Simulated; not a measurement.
**TiSb₂Se₂: single-point calculation**

TiSb₂Se₂ (Fmmm, 5 atoms in the cell), computed with DFT PBE, scalar-relativistic, plane waves, PAW, spin-polarised.

The structure was made by a generator, so it may or may not be a known phase. Figures and captions count atoms from 1; the log counts them from 0 in places.

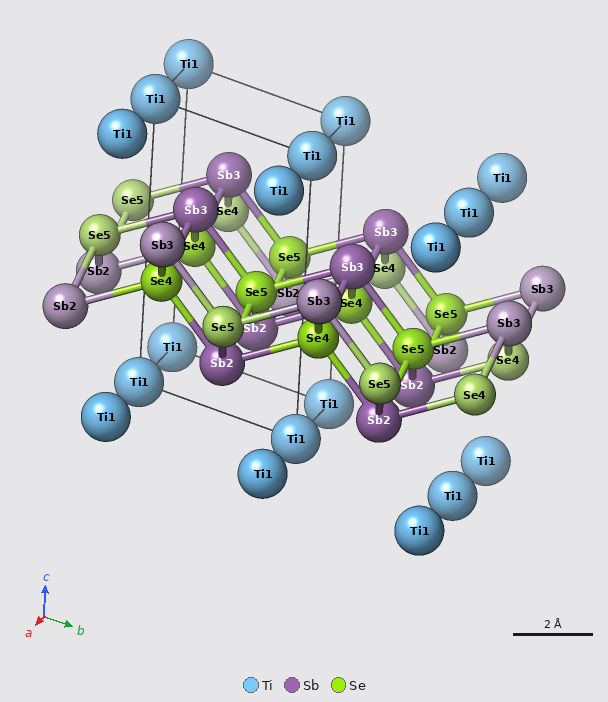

The structure as given in the input (ball-and-stick view of the reduced cell, repeated 2 × 2 × 1, seen slightly off an axis; neighbours outside the cell are drawn fainter; atoms are numbered from 1 in the order of the input). An atom can appear more than once, as a periodic image.

### The input
```yaml
crystal:
  lattice:
    - [0.0, 3.02930315, 6.57659746]
    - [2.99859908, 0.0, 6.57659746]
    - [2.99859908, 3.02930315, 0.0]
  atoms:
    - { symbol: Ti, position: [0.0, 0.0, 0.0], spin: 1.0 }
    - { symbol: Sb, position: [0.36320001, 0.36320001, 0.63679999] }
    - { symbol: Sb, position: [0.63679999, 0.63679999, 0.36320001] }
    - { symbol: Se, position: [0.75, 0.75, 0.75] }
    - { symbol: Se, position: [0.25, 0.25, 0.25] }
basis:
  ecutwfc: 420
kpoints:
  mp_grid: { grid: [4, 4, 4] }
hamiltonian:
  xc: pbe
scf:
  occupations: { method: gaussian, width: 0.1 }
  lower_state_search: "off"
output:
  forces: true
  stress: true
  eigenvalues: true
  populations: true
magnetization:
  spin_polarized: true
```

Hardware: 1 thread of Intel Xeon @ 2.50GHz (Skylake/Cascade Lake), 189 GiB of memory available, shared host.

Run as:
```bash
dft run input.yaml --threads 1 --pin off --max-ram 2560MiB --backend cpu --events-out ev --progress --plain --runs-dir out
```

### Log
```
Engine: dft, x86_64-unknown-linux-gnu
Pseudopotentials: kind: paw
Pseudopotential: Ti, paw, valence charge 12, recommended cutoff 420 eV (normal), Ti.paw
Pseudopotential: Sb, paw, valence charge 15, recommended cutoff 420 eV (normal), Sb.paw
Pseudopotential: Se, paw, valence charge 16, recommended cutoff 420 eV (normal), Se.paw
Functional definition: PBE
  parameter kappa = 0.804
  parameter beta = 0.06672455060314922
  exchange = pbe_x(kappa = kappa, mu = beta*pi^2/3)
  correlation = pbe_c(beta = beta)
Crystal: 5 atoms, lattice volume = 119.479 Å³
Basis set: ecut = 420 eV, 2313 PW (Γ), exchange–correlation on 100×100×60 points (8 copies of the dense FFT grid, shifted against one another)
Bands: 45, of which v1, the nominal top of the filled ones, is band 37 counted from 1 (36 counted from 0)
Symmetry: 8 space group operations
Space group: Fmmm (ITA 69), of the structure as read, at distance tolerance 4.9e-5 Å
Magnetic group: BNS 69.521 (UNI 619), of the structure as read, at distance tolerance 4.9e-5 Å
k-points: 18 of 64
Non-local potential: Ti, projectors of the file, l = 0: 3, l = 1: 2, l = 2: 3, l = 3: 1
Non-local potential: Sb, projectors of the file, l = 0: 2, l = 1: 2, l = 2: 2, l = 3: 2
Non-local potential: Se, projectors of the file, l = 0: 2, l = 1: 2, l = 2: 3, l = 3: 1
PAW form: soft (Blöchl's): semilocal exchange-correlation on the pseudo side does not see the compensation charge
PAW one-centre angular grid: Ti, 590 points (default); XC on 64 Gauss nodes
PAW one-centre angular grid: Sb, 590 points (default); XC on 64 Gauss nodes
PAW one-centre angular grid: Se, 590 points (default); XC on 64 Gauss nodes
Initial density: superposition of atomic densities (chi_scale 0.1, normalization cell, long waves kept (reshape's long-wave potential 0.20 eV rms))
Starting moments: Σ|m| = 1 μB on 1 of 5 sites
Initial wavefunctions: pseudopotential atomic-orbital guess
Functional: x = pbe(κ = 0.804, μ = 0.2195149727645171), c = pbe(β = 0.06672455060314922)
SCF iter   1: F=—  HF=-26419.814882 eV  |F-HF|=—  |Δ(HF+E_count)|=         —  Δρ=1.90e-1 (↑1.64e-1 ↓1.90e-1)  dr2=3.82e2  dr2_m=2.12e-1  M=0.337 μB ∫|m|=0.488 μB  β_m=0.30  ethr=3.10e-3  ⟨swp⟩=6.2  Hψ=6414  notcnv=0  defer=3
preconditioner: auto → Kerker (q_TF=auto, 2.519 Å⁻¹)  [metal: Δε(μ)=0.051 eV  Ē_g=6.916 eV  σ=0.100 eV  W_gap=0.28  n_scr=32 (ndim 8)  ℏωp=17.3 eV  f_vac=0.000  D(μ)=3.39/eV (n_scr^D=24)]
spin=Collinear: Kerker preconditioning applied to the charge; magnetization (m = ρ↑ − ρ↓) channel mixes plain (no charge-response kernel on spin).
SCF iter   2: F=—  HF=-26409.208183 eV  |F-HF|=—  |Δ(HF+E_count)|=    1.06e1  Δρ=9.16e-2 (↑9.16e-2 ↓5.54e-2)  dr2=3.39e1  dr2_m=3.90e-1  M=0.065 μB ∫|m|=0.090 μB  β_m=0.30  ethr=3.10e-3  ⟨swp⟩=5.4  Hψ=4644  notcnv=0  defer=76
SCF iter   3: F=—  HF=-26404.016820 eV  |F-HF|=—  |Δ(HF+E_count)|=    5.19e0  Δρ=5.70e-2 (↑5.70e-2 ↓3.70e-2)  dr2=1.42e1  dr2_m=1.19e-1  M=0.329 μB ∫|m|=0.332 μB  β_m=0.30  ethr=3.10e-3  ⟨swp⟩=3.9  Hψ=3734  notcnv=0  defer=52
SCF iter   4: F=—  HF=-26442.667270 eV  |F-HF|=—  |Δ(HF+E_count)|=    3.87e1  Δρ=2.65e-1 (↑2.48e-1 ↓2.65e-1)  dr2=5.52e2  dr2_m=8.77e-2  M=0.014 μB ∫|m|=0.061 μB  β_m=0.30  ethr=3.10e-3  ⟨swp⟩=3.9  Hψ=4372  notcnv=0  defer=69
SCF iter   5: F=—  HF=-26402.491246 eV  |F-HF|=—  |Δ(HF+E_count)|=    4.02e1  Δρ=3.88e-2 (↑3.88e-2 ↓3.13e-2)  dr2=9.29e0  dr2_m=1.68e-2  M=0.192 μB ∫|m|=0.196 μB  β_m=0.30  ethr=3.10e-3  ⟨swp⟩=5.5  Hψ=4815  notcnv=0  defer=56
SCF iter   6: F=—  HF=-26401.733788 eV  |F-HF|=—  |Δ(HF+E_count)|=   7.57e-1  Δρ=3.84e-2 (↑3.84e-2 ↓1.83e-2)  dr2=8.49e0  dr2_m=1.25e-1  M=0.779 μB ∫|m|=0.785 μB  β_m=1.00  ethr=3.10e-3  ⟨swp⟩=3.8  Hψ=3717  notcnv=0  defer=54
SCF iter   7: F=—  HF=-26401.477780 eV  |F-HF|=—  |Δ(HF+E_count)|=   2.56e-1  Δρ=2.64e-2 (↑2.64e-2 ↓5.00e-3)  dr2=1.89e0  dr2_m=1.75e-1  M=1.410 μB ∫|m|=1.421 μB  β_m=1.00  ethr=3.10e-3  ⟨swp⟩=2.4  Hψ=2159  notcnv=0  defer=38
SCF iter   8: F=—  HF=-26401.427123 eV  |F-HF|=—  |Δ(HF+E_count)|=   5.07e-2  Δρ=5.28e-3 (↑2.85e-3 ↓5.28e-3)  dr2=6.93e-2  dr2_m=7.66e-3  M=1.660 μB ∫|m|=1.673 μB  β_m=1.00  ethr=2.55e-3  ⟨swp⟩=3.2  Hψ=2123  notcnv=0  defer=38
SCF iter   9: F=—  HF=-26401.481061 eV  |F-HF|=—  |Δ(HF+E_count)|=   5.39e-2  Δρ=7.57e-3 (↑7.57e-3 ↓6.22e-3)  dr2=1.61e-2  dr2_m=5.07e-2  M=2.085 μB ∫|m|=2.096 μB  β_m=1.00  ethr=9.36e-5  ⟨swp⟩=2.4  Hψ=2189  notcnv=0  defer=34
SCF iter  10: F=—  HF=-26401.510940 eV  |F-HF|=—  |Δ(HF+E_count)|=   2.99e-2  Δρ=4.06e-3 (↑4.06e-3 ↓3.37e-3)  dr2=1.65e-2  dr2_m=1.36e-2  M=2.338 μB ∫|m|=2.350 μB  β_m=1.00  ethr=2.18e-5  ⟨swp⟩=2.8  Hψ=3007  notcnv=0  defer=34
SCF iter  11: F=—  HF=-26401.544897 eV  |F-HF|=—  |Δ(HF+E_count)|=   3.40e-2  Δρ=3.31e-3 (↑3.31e-3 ↓1.20e-3)  dr2=1.81e-2  dr2_m=4.97e-3  M=2.463 μB ∫|m|=2.476 μB  β_m=0.30  ethr=2.18e-5  ⟨swp⟩=2.5  Hψ=3019  notcnv=0  defer=37
Mixer restart at iter 11: flushing history
spin-set hold released at iteration 11 (site moments contracting): the magnetisation degrees of freedom join the quasi-Newton model from the next iteration; the mixer history was flushed
SCF iter  12: F=—  HF=-26401.573187 eV  |F-HF|=—  |Δ(HF+E_count)|=   2.83e-2  Δρ=1.85e-3 (↑1.85e-3 ↓1.14e-3)  dr2=2.61e-3  dr2_m=2.23e-3  M=2.469 μB ∫|m|=2.482 μB  β_m=0.59  ethr=2.18e-5  ⟨swp⟩=2.3  Hψ=1818  notcnv=0  defer=36
SCF iter  13: F=—  HF=-26401.606286 eV  |F-HF|=—  |Δ(HF+E_count)|=   3.31e-2  Δρ=4.58e-3 (↑4.58e-3 ↓6.62e-4)  dr2=3.99e-2  dr2_m=7.01e-3  M=2.557 μB ∫|m|=2.573 μB  β_m=0.50  ethr=3.52e-6  ⟨swp⟩=2.6  Hψ=3024  notcnv=0  defer=36
SCF iter  14: F=—  HF=-26401.605132 eV  |F-HF|=—  |Δ(HF+E_count)|=   1.15e-3  Δρ=1.19e-3 (↑1.19e-3 ↓4.10e-4)  dr2=9.22e-4  dr2_m=5.34e-4  M=2.533 μB ∫|m|=2.548 μB  β_m=0.75  ethr=3.52e-6  ⟨swp⟩=2.9  Hψ=3251  notcnv=0  defer=36
SCF iter  15: F=—  HF=-26401.606187 eV  |F-HF|=—  |Δ(HF+E_count)|=   1.05e-3  Δρ=5.41e-4 (↑5.41e-4 ↓9.54e-5)  dr2=2.19e-4  dr2_m=7.21e-5  M=2.535 μB ∫|m|=2.551 μB  β_m=0.88  ethr=1.25e-6  ⟨swp⟩=2.3  Hψ=3053  notcnv=0  defer=37
SCF iter  16: F=—  HF=-26401.606610 eV  |F-HF|=—  |Δ(HF+E_count)|=   4.23e-4  Δρ=2.66e-4 (↑2.66e-4 ↓6.69e-5)  dr2=1.53e-4  dr2_m=2.00e-5  M=2.543 μB ∫|m|=2.559 μB  β_m=0.94  ethr=2.97e-7  ⟨swp⟩=2.5  Hψ=2976  notcnv=0  defer=36
SCF iter  17: F=—  HF=-26401.606637 eV  |F-HF|=—  |Δ(HF+E_count)|=   2.71e-5  Δρ=1.07e-4 (↑1.07e-4 ↓3.31e-5)  dr2=1.49e-5  dr2_m=2.85e-6  M=2.547 μB ∫|m|=2.563 μB  β_m=0.88  ethr=2.07e-7  ⟨swp⟩=2.1  Hψ=2894  notcnv=0  defer=36
SCF iter  18: F=—  HF=-26401.606613 eV  |F-HF|=—  |Δ(HF+E_count)|=   2.44e-5  Δρ=8.15e-5 (↑8.15e-5 ↓1.62e-5)  dr2=1.20e-5  dr2_m=1.75e-6  M=2.548 μB ∫|m|=2.564 μB  β_m=0.94  ethr=2.01e-8  ⟨swp⟩=2.0  Hψ=2924  notcnv=0  defer=39
SCF iter  19: F=—  HF=-26401.606615 eV  |F-HF|=—  |Δ(HF+E_count)|=   2.17e-6  Δρ=1.99e-5 (↑1.99e-5 ↓6.75e-6)  dr2=5.33e-7  dr2_m=8.81e-8  M=2.547 μB ∫|m|=2.563 μB  β_m=0.97  ethr=1.62e-8  ⟨swp⟩=2.1  Hψ=2792  notcnv=0  defer=39
iter 20 did not close the SCF: its close was put off for a magnetic moment that had not settled (scf_convergence_deferred on its scf_iter line)
SCF iter  20: F=-26401.606615 eV  HF=-26401.606615 eV  |F-HF|=5.28e-9  |Δ(HF+E_count)|=   3.58e-7  Δρ=8.60e-6 (↑8.60e-6 ↓2.99e-6)  dr2=8.50e-8  dr2_m=2.09e-8  M=2.547 μB ∫|m|=2.563 μB  β_m=0.99  ethr=1.35e-10  ⟨swp⟩=9.5  Hψ=7976  notcnv=0
SCF iter  21: F=—  HF=-26401.606615 eV  |F-HF|=—  |Δ(HF+E_count)|=   9.86e-8  Δρ=1.37e-5 (↑1.37e-5 ↓1.67e-6)  dr2=4.67e-7  dr2_m=5.02e-8  M=2.547 μB ∫|m|=2.563 μB  β_m=0.89  ethr=1.15e-10  ⟨swp⟩=2.1  Hψ=2930  notcnv=0  recentre
SCF iter  22: F=-26401.606615 eV  HF=-26401.606615 eV  |F-HF|=2.66e-9  |Δ(HF+E_count)|=   1.97e-8  Δρ=2.27e-6 (↑2.27e-6 ↓6.91e-7)  dr2=4.65e-9  dr2_m=1.31e-9  M=2.547 μB ∫|m|=2.563 μB  ethr=1.15e-10  ⟨swp⟩=1.6  Hψ=4888  notcnv=0
SCF 1 converged in 22 iterations: F = -26401.606615 eV  dr2 = 4.65e-9
  greatest PAW one-centre occupation: 1.000 electrons in one spin orbital (limit 2), on the Se atom at site 4 (counted from 0), in its partial waves of l = 2
```

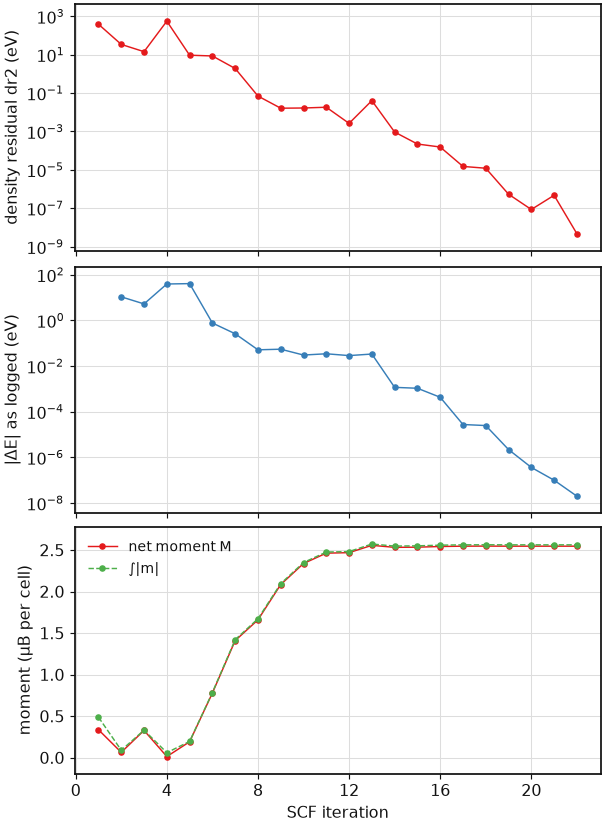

Convergence of the self-consistent field: density residual dr2, size of the energy change and magnetic moment against the SCF iteration. The residual falls unevenly and jumps up by a factor of two or more 3 times on the way down. The net moment goes from 0.3 to 2.5 μB per cell.

```
SCF converged after 22 iterations
Magnetization: 2.5472 μB (38.2736 up, 35.7264 down)
Absolute magnetization: 2.5604 μB (∫|ρ↑−ρ↓|, with the PAW one-centre terms)
Spin contamination: 0.0689 ħ² per cell (⟨S²⟩ above its minimum at these occupations)
Per-site moments (μB) at R_I (Å): [(1.9648467578392799, 1.4425285904062772), (0.014321342458232165, 1.0724219535553978), (0.014321342458232222, 1.0724219535553976), (0.04640858882200115, 1.0724219535553976), (0.04640858882200145, 1.0724219535553978)]
Free energy (F): -26401.606615 eV
Harris-Foulkes:  -26401.606615 eV  (|F-HF|=2.66e-9)
Internal energy: -26401.576972 eV  (E = F + TS)
E sigma→0 (E₀):  -26401.591794 eV
Entropy (-TS):   -0.029643 eV (-5.929 meV/atom)
Fermi energy:    11.381916 eV
--- Per-component energies (eV) ---
  E_band       = -1198.138587
  E_kinetic    = 933.490680
  E_local      = -9770.953241  (includes V_loc(G=0)·N_el)
  E_nonlocal   = -451.245912
  E_hartree    = 4665.095530
  E_xc         = -586.165637
  E_vxc        = -515.307237  (∫ρ·V_xc dr)
  E_paw        = -14023.019094  (= ΣΔE_a)
  E_vpaw       = -724.313614  (= ΣTr[D̂ρ^β])
  E_aug_tail   = -0.001019  (compensation charges beyond the density's cutoff)
  E_ewald      = -7168.778280
  E_smearing   = -0.029643  (= −TS)
  E_closure    = 0.000000  (closes the sum)
  Σ components = -26401.606615   (vs F -26401.606615, Δ=0.00e0)
--- Forces (eV/Å), atoms counted from 1 ---
  atom   1  Ti     0.00000000     0.00000000    -0.00000000
  atom   2  Sb    -0.00000000     0.00000000     3.89168806
  atom   3  Sb     0.00000000    -0.00000000    -3.89168806
  atom   4  Se     0.00000000     0.00000000     0.00000000
  atom   5  Se    -0.00000000    -0.00000000    -0.00000000
  max |Σ_I F_I| component: 4.44e-16 eV/Å
--- Stress (GPa, compression-positive) ---
       18.806477       0.000000      -0.000000
        0.000000      18.018216       0.000000
       -0.000000       0.000000      10.392734
  P = ⅓ Tr σ = 15.7391 GPa (157.391 kbar)
--- Band table (eV; the first three rows and the last of 36) ---
  k-point 0 ↑: bands = ["-46.5383", "-37.3271", "-37.3259", "-37.3255", "-37.3244", "-37.3241", "-37.3224", "-37.3210", "-37.3179", "-37.3139", "-37.3057", "-22.8513", "-22.8041", "-22.8027", "-18.3667", "-18.3587", "-18.3517", "-18.3487", "-18.3481", "-18.3445", "-18.3409", "-18.3382", "-18.3317", "-18.3182", "-5.7785", "-1.3747", "0.3332", "3.1536", "4.2969", "4.3627", "8.3400", "8.5449", "8.6729", "9.1417", "9.9802", "10.1820", "11.2233", "11.2242", "11.2378", "11.3627", "11.5253", "11.6588", "11.7294", "14.1183", "14.7296"]
  k-point 1 ↑: bands = ["-46.5382", "-37.3266", "-37.3254", "-37.3245", "-37.3239", "-37.3229", "-37.3222", "-37.3199", "-37.3189", "-37.3149", "-37.3086", "-22.8511", "-22.8059", "-22.8030", "-18.3636", "-18.3564", "-18.3527", "-18.3498", "-18.3493", "-18.3459", "-18.3405", "-18.3388", "-18.3313", "-18.3167", "-5.3208", "-2.2871", "0.5555", "3.0584", "4.7891", "4.9206", "6.3591", "7.7585", "8.0577", "9.2292", "10.5043", "10.7165", "10.9048", "11.2073", "11.2938", "11.6173", "11.7383", "12.2542", "13.0465", "13.5380", "14.1109"]
  k-point 2 ↑: bands = ["-46.5381", "-37.3256", "-37.3256", "-37.3242", "-37.3242", "-37.3213", "-37.3213", "-37.3174", "-37.3174", "-37.3155", "-37.3155", "-22.8508", "-22.8082", "-22.8029", "-18.3592", "-18.3577", "-18.3529", "-18.3505", "-18.3503", "-18.3469", "-18.3399", "-18.3396", "-18.3307", "-18.3152", "-4.0324", "-4.0231", "1.5614", "1.9197", "5.9690", "6.0595", "6.1043", "6.2585", "6.7810", "7.9644", "10.2504", "10.6772", "11.3193", "11.3445", "11.7108", "12.0805", "12.5861", "12.9103", "12.9960", "13.5474", "14.8093"]
  k-point 17 ↓: bands = ["-44.8855", "-37.3187", "-37.3177", "-37.3176", "-37.3165", "-37.3157", "-37.3141", "-37.3129", "-37.3107", "-37.3058", "-37.2973", "-21.1748", "-21.1655", "-21.1534", "-18.3636", "-18.3548", "-18.3496", "-18.3464", "-18.3376", "-18.3338", "-18.3329", "-18.3325", "-18.3288", "-18.3119", "-5.7050", "-1.3186", "-0.0110", "4.3418", "4.4081", "4.6999", "7.1793", "8.5306", "8.7443", "8.8856", "9.0769", "11.7072", "11.7388", "11.9093", "12.3581", "13.0709", "13.0813", "13.1193", "13.2100", "14.2186", "14.2457"]
--- Löwdin populations: 5 sites ---
  site symbol       q [e]    m [muB]
     0     Ti     11.5559     2.2740
     1     Sb     14.7935     0.0340
     2     Sb     14.7935     0.0340
     3     Se     16.1547     0.0700
     4     Se     16.1547     0.0700
  spilling = 0.007403 (of n_electrons = 74.000000)
```

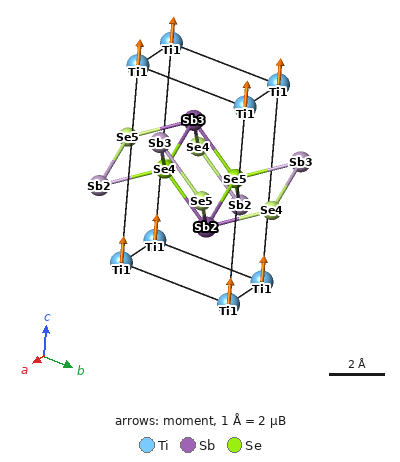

Magnetic moments of the sites as orange arrows (ball-and-stick view of the reduced cell, seen slightly off an axis; neighbours outside the cell are drawn fainter; atoms are numbered from 1 in the order of the input); small moments hardly show. The run is collinear, so the axis drawn is arbitrary. Site moments: Ti1 (1.96 μB). They are counted near the atoms and needn't add up to the moment of the cell.

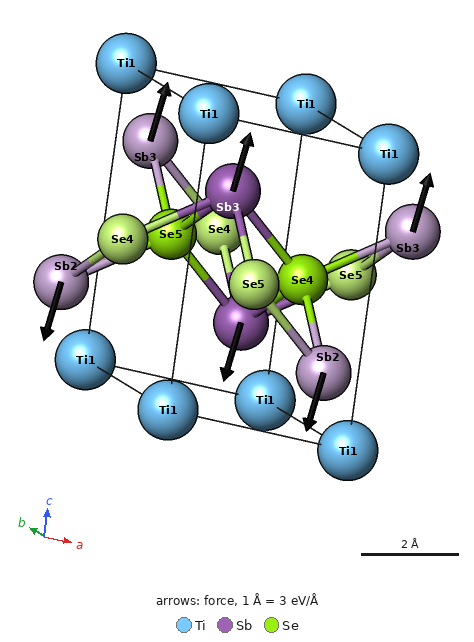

Forces on the atoms as black arrows (ball-and-stick view of the reduced cell, seen slightly off an axis; neighbours outside the cell are drawn fainter; atoms are numbered from 1 in the order of the input). The largest act on Sb2, Sb3 (3.89 eV/Å). The geometry is not a stationary point of this energy.

### Key numbers

```json
{"quantity": "outcome", "value": "converged"}
{"quantity": "space group (tolerance 0.01 Å)", "value": "Fmmm (69)"}
{"quantity": "electrons treated", "value": "74"}
{"quantity": "free energy", "value": "−26401.6066 eV"}
{"quantity": "Fermi energy", "value": "11.382 eV"}
{"quantity": "gap on the k-point mesh", "value": "none (metallic)"}
{"quantity": "net moment of the cell", "value": "2.55 μB"}
{"quantity": "integrated absolute moment", "value": "2.56 μB"}
{"quantity": "pressure", "value": "15.74 GPa"}
{"quantity": "largest force (length of the vector)", "value": "3.892 eV/Å"}
{"quantity": "wall time", "value": "59 s"}
{"quantity": "peak memory", "value": "0.54 GiB"}
```

### Remarks

The cell is under a pressure of 15.7 GPa at this level, so it is not at its equilibrium volume.
